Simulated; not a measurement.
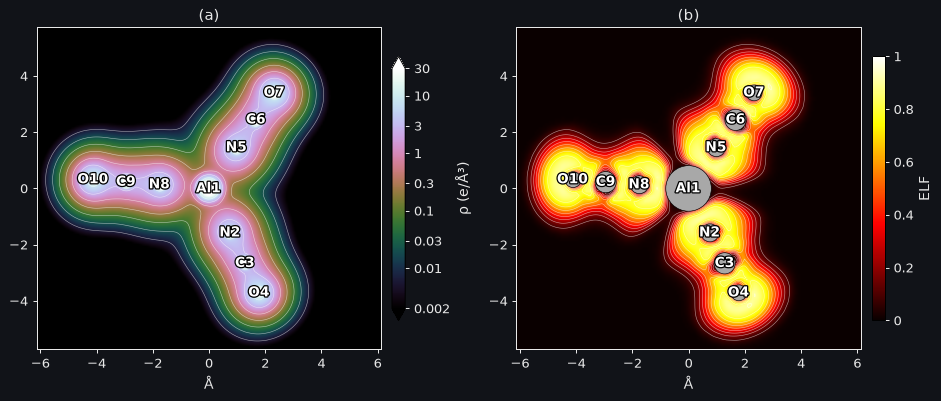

Figure. C3AlN3O3 (Al(NCO)3). (a) total electron density; (b) ELF on the molecular plane. Grey discs cover the atomic cores in the ELF map.

Geometry: PBE0-D4/def2-SVP.

Level of theory: RKS PBE0-D4/def2-TZVP.

```yaml
atoms:
  - { symbol: Al, position_ang: [-0.0012, -0.0015, -0.0018] }
  - { symbol: N, position_ang: [1.7539, -0.0037, -0.0079] }
  - { symbol: C, position_ang: [2.9558, -0.0057, -0.0106] }
  - { symbol: O, position_ang: [4.1212, -0.0076, -0.0133] }
  - { symbol: N, position_ang: [-0.8762, 1.5199, 0.0033] }
  - { symbol: C, position_ang: [-1.4696, 2.5651, 0.0077] }
  - { symbol: O, position_ang: [-2.0453, 3.5785, 0.0120] }
  - { symbol: N, position_ang: [-0.8809, -1.5201, 0.0002] }
  - { symbol: C, position_ang: [-1.4857, -2.5588, 0.0036] }
  - { symbol: O, position_ang: [-2.0720, -3.5660, 0.0069] }
```

Q: What does the map show?

A:
- The section cuts through Al, N, C and O sites.
- C–O (1.17 Å): ρ at the midpoint is about 3.7 e/Å³; the ELF peaks at about 0.85 between the atoms: a multiple bond.
- C–N (1.20 Å): ρ is about 3.2 e/Å³ halfway; the ELF peaks at about 0.85 between the atoms: a short, multiple covalent bond.
- Al–N (1.76 Å): the density is about 0.83 e/Å³ at the midpoint; the ELF peaks at about 0.90 in the valence shell of N, 0.6 Å from its nucleus, and is about 0.50 at the midpoint.
- The ELF also peaks beside O4, O10 and O7, away from the bonds: lone-pair regions.

Cost: the PBE0-D4/def2-TZVP single point behind this (10 atoms in its input) took 6 s on 4 threads of AMD EPYC 7R43. Launch command: `dft run in.yaml --threads 4 --pin off --events-out ev --progress --plain --max-ram 4787MiB`. The host was shared, and the program was a development build.
